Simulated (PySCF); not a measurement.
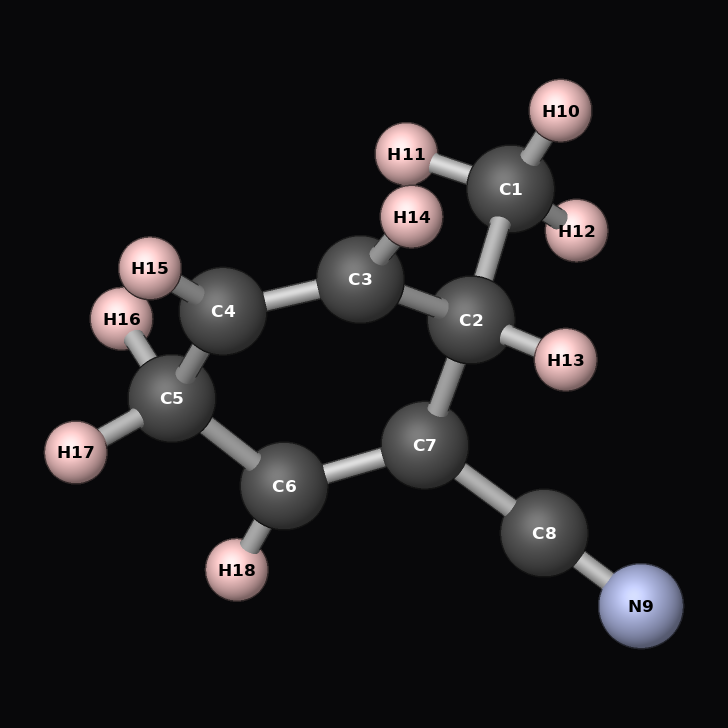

Geometry: a frame of a GFN2-xTB molecular-dynamics simulation, not a minimum. Properties computed with GIAO PBE0/pcSseg-1 NMR shielding, non-relativistic, gas phase (PySCF 2.14.0). Principal shieldings σ11 ≤ σ22 ≤ σ33, span Ω = σ33 − σ11, skew κ = 3(σiso − σ22)/Ω.

Give the shielding tensors of the N atoms.

| atom | σ11 | σ22 | σ33 | σiso | Ω | κ |
| --- | --- | --- | --- | --- | --- | --- |
| N9 | −177.9 | −173.0 | 234.3 | −38.9 | 412.2 | 0.98 |

Shieldings and span in ppm.

The PBE0/pcSseg-1 NMR shielding run behind this (18 atoms in its input) took 26 s (wall time) on one thread of Arm Neoverse V2, with a peak memory of 0.87 GiB. The host was shared with other jobs.
